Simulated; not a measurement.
**Molecular dynamics of SiH5O3F (part 1 of 3)**

System: SiH5O3F.
Method: RKS r2SCAN-D4/def2-SVP.

It belongs to a series of runs on one base structure; here: dynamics from the highest image of the converged band. Figures and captions count atoms from 1; the log counts them from 0 in places.

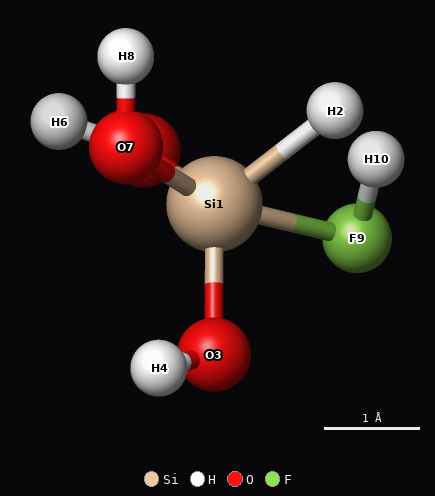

The starting structure (ball-and-stick view, seen at a tilt; atoms are numbered from 1 in the order of the input). Bond lengths as drawn: F–H 1.18 Å, F–Si 1.88 Å, H–O 0.96 to 0.97 Å, H–Si 1.68 Å and O–Si 1.65 to 1.69 Å.

## The input
```yaml
crystal:
  periodic: [false, false, false]
  atoms:
    - { symbol: Si, position_ang: [0.16745, 0.171718, 0.070126] }
    - { symbol: H, position_ang: [-0.104918, -0.051313, 1.716699] }
    - { symbol: O, position_ang: [1.65964, -0.142601, -0.554322] }
    - { symbol: H, position_ang: [1.674479, -1.008616, -0.983288] }
    - { symbol: O, position_ang: [-0.882125, 1.266065, -0.591646] }
    - { symbol: H, position_ang: [-1.495508, 0.841729, -1.205091] }
    - { symbol: O, position_ang: [-0.544393, -1.326055, -0.235718] }
    - { symbol: H, position_ang: [-1.377766, -1.517715, 0.209332] }
    - { symbol: F, position_ang: [0.932793, 1.60479, 1.025126] }
    - { symbol: H, position_ang: [0.406748, 0.819697, 1.724582] }
basis:
  gaussian: { orbitals: def2-SVP }
hamiltonian:
  xc: r2scan
  dispersion: d4
md:
  timestep: 0.5
  n_steps: 200
  ensemble: nve
  temperature: 100.0
  initial_velocities: maxwell_boltzmann
  seed: 11409
```

Hardware: 4 threads of Intel Xeon @ 2.50GHz (Skylake/Cascade Lake), 32 GiB of memory available, shared host.

Launch command:
```bash
dft run input.yaml --threads 4 --pin off --max-ram 5120MiB --backend cpu --events-out ev --progress --plain --runs-dir out
```

## The program's output
```
Engine: dft, x86_64-unknown-linux-gnu
Functional definition: r2SCAN
  parameter k0 = 0.174
  parameter k1 = 0.065
  parameter a1 = 4.9479
  exchange = r2scan_x(k0 = k0, k1 = k1, a1 = a1)
  correlation = r2scan_c
1063 factors; their error is unknown
mean field evaluation 1: about -16793.5765 eV, gradient 8.4e1 eV
mean field evaluation 2: about -16770.2122 eV, gradient 1.4e2 eV
mean field evaluation 4: about -16805.3371 eV, gradient 3.6e0 eV
mean field evaluation 8: about -16805.3588 eV, gradient 2.3e-1 eV
mean field evaluation 16: about -16805.3025 eV, gradient 1.9e-4 eV
mean field -16805.30253786 eV, -617.5834772233 hartree, gradient 2.8e-5 eV, S^2 0.000000; 0 other end points of the search recorded, 0 dependent functions left out
the calculation of the forces begins
reference -16805.30254634 eV, -617.5834775347 hartree; 26, 26 occupied and 73, 73 virtual orbitals, 1063 factors
md step     0: t =     0.00 fs  T =   100.0 K  F+E_penalty+E_count = -16805.34560728 eV  E_kin = 0.103408 eV  conserved = -16805.24219928 eV  (27 SCF iters)
these checks for a lower state are left out or cut short: starts, cluster_reference, orbital_swaps, neighbouring_geometries, increment
1063 factors; their error is unknown
mean field -16805.30017584 eV, -617.5833904206 hartree, gradient 4.8e-6 eV, S^2 0.000000; 0 other end points of the search recorded, 0 dependent functions left out
the calculation of the forces begins
reference -16805.30018431 eV, -617.5833907320 hartree; 26, 26 occupied and 73, 73 virtual orbitals, 1063 factors
md step     1: t =     0.50 fs  T =    97.8 K  F+E_penalty+E_count = -16805.34325848 eV  E_kin = 0.101127 eV  conserved = -16805.24213176 eV  (32 SCF iters)
[... from here on the SCF iterations and repeated set-up lines of each step are left out, up to the last step ...]
md step     2: t =     1.00 fs  T =    92.1 K  F+E_penalty+E_count = -16805.33723365 eV  E_kin = 0.095258 eV  conserved = -16805.24197587 eV  (31 SCF iters)
md step     3: t =     1.50 fs  T =    85.2 K  F+E_penalty+E_count = -16805.32993523 eV  E_kin = 0.088128 eV  conserved = -16805.24180748 eV  (31 SCF iters)
md step     4: t =     2.00 fs  T =    79.6 K  F+E_penalty+E_count = -16805.32397558 eV  E_kin = 0.082274 eV  conserved = -16805.24170178 eV  (31 SCF iters)
md step     5: t =     2.50 fs  T =    76.7 K  F+E_penalty+E_count = -16805.32100150 eV  E_kin = 0.079301 eV  conserved = -16805.24170088 eV  (32 SCF iters)
md step     6: t =     3.00 fs  T =    76.6 K  F+E_penalty+E_count = -16805.32103258 eV  E_kin = 0.079235 eV  conserved = -16805.24179751 eV  (31 SCF iters)
md step     7: t =     3.50 fs  T =    78.0 K  F+E_penalty+E_count = -16805.32256942 eV  E_kin = 0.080629 eV  conserved = -16805.24194088 eV  (31 SCF iters)
md step     8: t =     4.00 fs  T =    78.6 K  F+E_penalty+E_count = -16805.32338613 eV  E_kin = 0.081326 eV  conserved = -16805.24205997 eV  (31 SCF iters)
md step     9: t =     4.50 fs  T =    76.9 K  F+E_penalty+E_count = -16805.32164619 eV  E_kin = 0.079553 eV  conserved = -16805.24209299 eV  (31 SCF iters)
md step    10: t =     5.00 fs  T =    72.4 K  F+E_penalty+E_count = -16805.31686359 eV  E_kin = 0.074847 eV  conserved = -16805.24201613 eV  (31 SCF iters)
md step    11: t =     5.50 fs  T =    66.1 K  F+E_penalty+E_count = -16805.31025822 eV  E_kin = 0.068398 eV  conserved = -16805.24186066 eV  (31 SCF iters)
md step    12: t =     6.00 fs  T =    60.5 K  F+E_penalty+E_count = -16805.30424879 eV  E_kin = 0.062542 eV  conserved = -16805.24170676 eV  (30 SCF iters)
md step    13: t =     6.50 fs  T =    57.6 K  F+E_penalty+E_count = -16805.30121248 eV  E_kin = 0.059570 eV  conserved = -16805.24164272 eV  (30 SCF iters)
md step    14: t =     7.00 fs  T =    58.4 K  F+E_penalty+E_count = -16805.30213674 eV  E_kin = 0.060427 eV  conserved = -16805.24170985 eV  (31 SCF iters)
md step    15: t =     7.50 fs  T =    62.0 K  F+E_penalty+E_count = -16805.30599599 eV  E_kin = 0.064124 eV  conserved = -16805.24187203 eV  (31 SCF iters)
md step    16: t =     8.00 fs  T =    66.0 K  F+E_penalty+E_count = -16805.31029976 eV  E_kin = 0.068262 eV  conserved = -16805.24203820 eV  (31 SCF iters)
md step    17: t =     8.50 fs  T =    68.0 K  F+E_penalty+E_count = -16805.31247875 eV  E_kin = 0.070359 eV  conserved = -16805.24211958 eV  (29 SCF iters)
md step    18: t =     9.00 fs  T =    66.9 K  F+E_penalty+E_count = -16805.31125559 eV  E_kin = 0.069178 eV  conserved = -16805.24207738 eV  (30 SCF iters)
md step    19: t =     9.50 fs  T =    63.2 K  F+E_penalty+E_count = -16805.30726065 eV  E_kin = 0.065325 eV  conserved = -16805.24193590 eV  (30 SCF iters)
md step    20: t =    10.00 fs  T =    58.9 K  F+E_penalty+E_count = -16805.30267201 eV  E_kin = 0.060908 eV  conserved = -16805.24176384 eV  (30 SCF iters)
md step    21: t =    10.50 fs  T =    56.6 K  F+E_penalty+E_count = -16805.30015804 eV  E_kin = 0.058519 eV  conserved = -16805.24163890 eV  (31 SCF iters)
md step    22: t =    11.00 fs  T =    58.1 K  F+E_penalty+E_count = -16805.30166635 eV  E_kin = 0.060053 eV  conserved = -16805.24161340 eV  (30 SCF iters)
md step    23: t =    11.50 fs  T =    63.7 K  F+E_penalty+E_count = -16805.30760306 eV  E_kin = 0.065910 eV  conserved = -16805.24169310 eV  (31 SCF iters)
md step    24: t =    12.00 fs  T =    72.4 K  F+E_penalty+E_count = -16805.31673815 eV  E_kin = 0.074901 eV  conserved = -16805.24183713 eV  (30 SCF iters)
md step    25: t =    12.50 fs  T =    82.1 K  F+E_penalty+E_count = -16805.32684260 eV  E_kin = 0.084866 eV  conserved = -16805.24197682 eV  (31 SCF iters)
md step    26: t =    13.00 fs  T =    90.6 K  F+E_penalty+E_count = -16805.33576303 eV  E_kin = 0.093718 eV  conserved = -16805.24204455 eV  (30 SCF iters)
md step    27: t =    13.50 fs  T =    97.2 K  F+E_penalty+E_count = -16805.34247758 eV  E_kin = 0.100475 eV  conserved = -16805.24200247 eV  (30 SCF iters)
md step    28: t =    14.00 fs  T =   102.3 K  F+E_penalty+E_count = -16805.34767150 eV  E_kin = 0.105807 eV  conserved = -16805.24186415 eV  (31 SCF iters)
md step    29: t =    14.50 fs  T =   108.1 K  F+E_penalty+E_count = -16805.35350416 eV  E_kin = 0.111808 eV  conserved = -16805.24169649 eV  (31 SCF iters)
md step    30: t =    15.00 fs  T =   117.0 K  F+E_penalty+E_count = -16805.36256332 eV  E_kin = 0.120973 eV  conserved = -16805.24158999 eV  (30 SCF iters)
md step    31: t =    15.50 fs  T =   130.4 K  F+E_penalty+E_count = -16805.37648306 eV  E_kin = 0.134878 eV  conserved = -16805.24160474 eV  (31 SCF iters)
md step    32: t =    16.00 fs  T =   148.3 K  F+E_penalty+E_count = -16805.39504058 eV  E_kin = 0.153312 eV  conserved = -16805.24172866 eV  (31 SCF iters)
md step    33: t =    16.50 fs  T =   168.7 K  F+E_penalty+E_count = -16805.41634536 eV  E_kin = 0.174461 eV  conserved = -16805.24188475 eV  (30 SCF iters)
md step    34: t =    17.00 fs  T =   189.6 K  F+E_penalty+E_count = -16805.43801101 eV  E_kin = 0.196029 eV  conserved = -16805.24198243 eV  (29 SCF iters)
md step    35: t =    17.50 fs  T =   209.4 K  F+E_penalty+E_count = -16805.45854520 eV  E_kin = 0.216573 eV  conserved = -16805.24197211 eV  (30 SCF iters)
md step    36: t =    18.00 fs  T =   228.5 K  F+E_penalty+E_count = -16805.47812831 eV  E_kin = 0.236260 eV  conserved = -16805.24186789 eV  (30 SCF iters)
md step    37: t =    18.50 fs  T =   248.2 K  F+E_penalty+E_count = -16805.49842032 eV  E_kin = 0.256688 eV  conserved = -16805.24173206 eV  (28 SCF iters)
md step    38: t =    19.00 fs  T =   270.7 K  F+E_penalty+E_count = -16805.52161023 eV  E_kin = 0.279971 eV  conserved = -16805.24163901 eV  (30 SCF iters)
md step    39: t =    19.50 fs  T =   297.5 K  F+E_penalty+E_count = -16805.54926797 eV  E_kin = 0.307632 eV  conserved = -16805.24163641 eV  (30 SCF iters)
md step    40: t =    20.00 fs  T =   328.7 K  F+E_penalty+E_count = -16805.58159632 eV  E_kin = 0.339873 eV  conserved = -16805.24172295 eV  (30 SCF iters)
md step    41: t =    20.50 fs  T =   363.2 K  F+E_penalty+E_count = -16805.61743546 eV  E_kin = 0.375585 eV  conserved = -16805.24185063 eV  (29 SCF iters)
md step    42: t =    21.00 fs  T =   399.4 K  F+E_penalty+E_count = -16805.65497883 eV  E_kin = 0.413025 eV  conserved = -16805.24195342 eV  (29 SCF iters)
md step    43: t =    21.50 fs  T =   435.9 K  F+E_penalty+E_count = -16805.69276999 eV  E_kin = 0.450785 eV  conserved = -16805.24198471 eV  (29 SCF iters)
md step    44: t =    22.00 fs  T =   472.4 K  F+E_penalty+E_count = -16805.73041624 eV  E_kin = 0.488477 eV  conserved = -16805.24193942 eV  (29 SCF iters)
md step    45: t =    22.50 fs  T =   509.5 K  F+E_penalty+E_count = -16805.76868130 eV  E_kin = 0.526831 eV  conserved = -16805.24184991 eV  (30 SCF iters)
md step    46: t =    23.00 fs  T =   548.5 K  F+E_penalty+E_count = -16805.80899138 eV  E_kin = 0.567222 eV  conserved = -16805.24176966 eV  (30 SCF iters)
md step    47: t =    23.50 fs  T =   590.7 K  F+E_penalty+E_count = -16805.85260255 eV  E_kin = 0.610849 eV  conserved = -16805.24175364 eV  (30 SCF iters)
md step    48: t =    24.00 fs  T =   636.3 K  F+E_penalty+E_count = -16805.89977604 eV  E_kin = 0.657950 eV  conserved = -16805.24182586 eV  (29 SCF iters)
md step    49: t =    24.50 fs  T =   684.1 K  F+E_penalty+E_count = -16805.94941599 eV  E_kin = 0.707459 eV  conserved = -16805.24195658 eV  (30 SCF iters, 3 dispersion substeps)
md step    50: t =    25.00 fs  T =   732.4 K  F+E_penalty+E_count = -16805.99945042 eV  E_kin = 0.757360 eV  conserved = -16805.24209089 eV  (29 SCF iters, 3 dispersion substeps)
md step    51: t =    25.50 fs  T =   779.1 K  F+E_penalty+E_count = -16806.04778347 eV  E_kin = 0.805618 eV  conserved = -16805.24216594 eV  (30 SCF iters, 3 dispersion substeps)
md step    52: t =    26.00 fs  T =   823.1 K  F+E_penalty+E_count = -16806.09326320 eV  E_kin = 0.851109 eV  conserved = -16805.24215399 eV  (30 SCF iters, 3 dispersion substeps)
md step    53: t =    26.50 fs  T =   864.5 K  F+E_penalty+E_count = -16806.13608872 eV  E_kin = 0.894007 eV  conserved = -16805.24208169 eV  (30 SCF iters, 3 dispersion substeps)
md step    54: t =    27.00 fs  T =   904.6 K  F+E_penalty+E_count = -16806.17741362 eV  E_kin = 0.935405 eV  conserved = -16805.24200856 eV  (29 SCF iters, 3 dispersion substeps)
md step    55: t =    27.50 fs  T =   944.3 K  F+E_penalty+E_count = -16806.21845423 eV  E_kin = 0.976471 eV  conserved = -16805.24198313 eV  (28 SCF iters, 3 dispersion substeps)
md step    56: t =    28.00 fs  T =   984.2 K  F+E_penalty+E_count = -16806.25971898 eV  E_kin = 1.017698 eV  conserved = -16805.24202127 eV  (28 SCF iters, 3 dispersion substeps)
md step    57: t =    28.50 fs  T =  1023.8 K  F+E_penalty+E_count = -16806.30076900 eV  E_kin = 1.058673 eV  conserved = -16805.24209587 eV  (29 SCF iters, 3 dispersion substeps)
md step    58: t =    29.00 fs  T =  1062.2 K  F+E_penalty+E_count = -16806.34059451 eV  E_kin = 1.098427 eV  conserved = -16805.24216726 eV  (30 SCF iters, 3 dispersion substeps)
md step    59: t =    29.50 fs  T =  1098.5 K  F+E_penalty+E_count = -16806.37817279 eV  E_kin = 1.135949 eV  conserved = -16805.24222428 eV  (29 SCF iters, 3 dispersion substeps)
md step    60: t =    30.00 fs  T =  1131.8 K  F+E_penalty+E_count = -16806.41266164 eV  E_kin = 1.170385 eV  conserved = -16805.24227670 eV  (30 SCF iters, 3 dispersion substeps)
md step    61: t =    30.50 fs  T =  1161.4 K  F+E_penalty+E_count = -16806.44330840 eV  E_kin = 1.200991 eV  conserved = -16805.24231737 eV  (29 SCF iters, 3 dispersion substeps)
md step    62: t =    31.00 fs  T =  1186.8 K  F+E_penalty+E_count = -16806.46957937 eV  E_kin = 1.227267 eV  conserved = -16805.24231197 eV  (30 SCF iters, 3 dispersion substeps)
md step    63: t =    31.50 fs  T =  1208.3 K  F+E_penalty+E_count = -16806.49169366 eV  E_kin = 1.249469 eV  conserved = -16805.24222428 eV  (29 SCF iters, 3 dispersion substeps)
md step    64: t =    32.00 fs  T =  1227.1 K  F+E_penalty+E_count = -16806.51103040 eV  E_kin = 1.268931 eV  conserved = -16805.24209901 eV  (29 SCF iters, 3 dispersion substeps)
md step    65: t =    32.50 fs  T =  1245.1 K  F+E_penalty+E_count = -16806.52953966 eV  E_kin = 1.287533 eV  conserved = -16805.24200714 eV  (29 SCF iters, 3 dispersion substeps)
md step    66: t =    33.00 fs  T =  1263.5 K  F+E_penalty+E_count = -16806.54861251 eV  E_kin = 1.306600 eV  conserved = -16805.24201206 eV  (29 SCF iters, 3 dispersion substeps)
md step    67: t =    33.50 fs  T =  1282.4 K  F+E_penalty+E_count = -16806.56822814 eV  E_kin = 1.326135 eV  conserved = -16805.24209338 eV  (29 SCF iters, 3 dispersion substeps)
md step    68: t =    34.00 fs  T =  1300.6 K  F+E_penalty+E_count = -16806.58715360 eV  E_kin = 1.344963 eV  conserved = -16805.24219011 eV  (29 SCF iters, 3 dispersion substeps)
md step    69: t =    34.50 fs  T =  1316.8 K  F+E_penalty+E_count = -16806.60391665 eV  E_kin = 1.361683 eV  conserved = -16805.24223344 eV  (29 SCF iters, 3 dispersion substeps)
md step    70: t =    35.00 fs  T =  1330.3 K  F+E_penalty+E_count = -16806.61783405 eV  E_kin = 1.375641 eV  conserved = -16805.24219319 eV  (29 SCF iters, 3 dispersion substeps)
md step    71: t =    35.50 fs  T =  1341.7 K  F+E_penalty+E_count = -16806.62948911 eV  E_kin = 1.387406 eV  conserved = -16805.24208333 eV  (29 SCF iters, 3 dispersion substeps)
md step    72: t =    36.00 fs  T =  1352.7 K  F+E_penalty+E_count = -16806.64066722 eV  E_kin = 1.398756 eV  conserved = -16805.24191141 eV  (29 SCF iters, 3 dispersion substeps)
md step    73: t =    36.50 fs  T =  1365.7 K  F+E_penalty+E_count = -16806.65402107 eV  E_kin = 1.412274 eV  conserved = -16805.24174756 eV  (28 SCF iters, 3 dispersion substeps)
md step    74: t =    37.00 fs  T =  1383.3 K  F+E_penalty+E_count = -16806.67208303 eV  E_kin = 1.430414 eV  conserved = -16805.24166910 eV  (28 SCF iters, 3 dispersion substeps)
md step    75: t =    37.50 fs  T =  1406.4 K  F+E_penalty+E_count = -16806.69605984 eV  E_kin = 1.454336 eV  conserved = -16805.24172408 eV  (28 SCF iters, 3 dispersion substeps)
md step    76: t =    38.00 fs  T =  1434.2 K  F+E_penalty+E_count = -16806.72501993 eV  E_kin = 1.483101 eV  conserved = -16805.24191854 eV  (30 SCF iters, 3 dispersion substeps)
md step    77: t =    38.50 fs  T =  1464.0 K  F+E_penalty+E_count = -16806.75598739 eV  E_kin = 1.513848 eV  conserved = -16805.24213901 eV  (27 SCF iters, 3 dispersion substeps)
md step    78: t =    39.00 fs  T =  1492.4 K  F+E_penalty+E_count = -16806.78553698 eV  E_kin = 1.543284 eV  conserved = -16805.24225301 eV  (29 SCF iters, 3 dispersion substeps)
md step    79: t =    39.50 fs  T =  1517.9 K  F+E_penalty+E_count = -16806.81187442 eV  E_kin = 1.569678 eV  conserved = -16805.24219642 eV  (28 SCF iters, 3 dispersion substeps)
md step    80: t =    40.00 fs  T =  1541.3 K  F+E_penalty+E_count = -16806.83585203 eV  E_kin = 1.593840 eV  conserved = -16805.24201168 eV  (28 SCF iters, 3 dispersion substeps)
md step    81: t =    40.50 fs  T =  1565.1 K  F+E_penalty+E_count = -16806.86025660 eV  E_kin = 1.618426 eV  conserved = -16805.24183089 eV  (28 SCF iters, 3 dispersion substeps)
md step    82: t =    41.00 fs  T =  1591.8 K  F+E_penalty+E_count = -16806.88781630 eV  E_kin = 1.646025 eV  conserved = -16805.24179164 eV  (28 SCF iters, 3 dispersion substeps)
md step    83: t =    41.50 fs  T =  1621.9 K  F+E_penalty+E_count = -16806.91915559 eV  E_kin = 1.677222 eV  conserved = -16805.24193394 eV  (28 SCF iters, 3 dispersion substeps)
md step    84: t =    42.00 fs  T =  1653.5 K  F+E_penalty+E_count = -16806.95209693 eV  E_kin = 1.709897 eV  conserved = -16805.24220004 eV  (28 SCF iters, 3 dispersion substeps)
md step    85: t =    42.50 fs  T =  1682.8 K  F+E_penalty+E_count = -16806.98259217 eV  E_kin = 1.740129 eV  conserved = -16805.24246292 eV  (28 SCF iters, 3 dispersion substeps)
md step    86: t =    43.00 fs  T =  1705.9 K  F+E_penalty+E_count = -16807.00665463 eV  E_kin = 1.764061 eV  conserved = -16805.24259330 eV  (28 SCF iters, 3 dispersion substeps)
md step    87: t =    43.50 fs  T =  1721.1 K  F+E_penalty+E_count = -16807.02232145 eV  E_kin = 1.779795 eV  conserved = -16805.24252683 eV  (28 SCF iters, 3 dispersion substeps)
md step    88: t =    44.00 fs  T =  1729.4 K  F+E_penalty+E_count = -16807.03065843 eV  E_kin = 1.788360 eV  conserved = -16805.24229798 eV  (28 SCF iters, 3 dispersion substeps)
md step    89: t =    44.50 fs  T =  1734.1 K  F+E_penalty+E_count = -16807.03522459 eV  E_kin = 1.793195 eV  conserved = -16805.24202975 eV  (29 SCF iters, 3 dispersion substeps)
md step    90: t =    45.00 fs  T =  1739.0 K  F+E_penalty+E_count = -16807.04015029 eV  E_kin = 1.798272 eV  conserved = -16805.24187803 eV  (28 SCF iters, 3 dispersion substeps)
```

Timing: the r2SCAN-D4/def2-SVP dynamics run behind this (10 atoms in its input) needed 4.4 min of wall time on 4 threads of Intel Xeon Platinum 8259CL (Skylake/Cascade Lake). The machine was shared with other jobs. The program was a development build.
